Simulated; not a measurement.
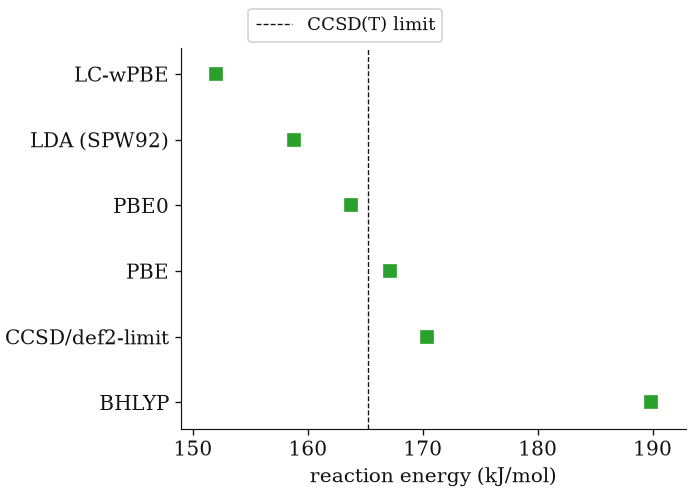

Electronic reaction energy of CH₃ClGeO (C[O][Ge][Cl]) [singlet] → CH₃ClGeO ([Cl][GeH]1[CH2][O]1) (SMILES in brackets) at several levels (functionals in def2-TZVPP unless a basis is named), isolated molecules at PBE0-D4 triple-zeta geometries, minima by their frequencies, no zero-point or thermal terms. The line is frozen-core CCSD(T) at the basis limit (MP2 extrapolated from triple and quadruple zeta, plus CCSD(T) less MP2 in a smaller set). The limit lies 10.2 kJ/mol from CCSD(T)/def2-TZVPP, so the line itself is uncertain by a part of that.

Question: Which level comes closest to the line (CCSD(T) limit), and which misses most?

Answer: Closest PBE0 (163.8 kJ/mol), against 165.2 kJ/mol; farthest BHLYP (189.9 kJ/mol).

Question: Give the values.

Answer:
| level | kJ/mol | less CCSD(T) limit |
| --- | --- | --- |
| LC-wPBE | 152.0 | −13.3 |
| LDA (SPW92) | 158.8 | −6.5 |
| PBE0 | 163.8 | −1.5 |
| PBE | 167.1 | 1.9 |
| CCSD/def2-limit | 170.4 | 5.2 |
| BHLYP | 189.9 | 24.6 |
| CCSD(T) limit | 165.2 | 0.0 |

Known limits of this run: no scalar relativity up to krypton; outer-core shells are correlated without core-valence functions, which makes the correlated values less sure; one conformer of each flexible molecule.
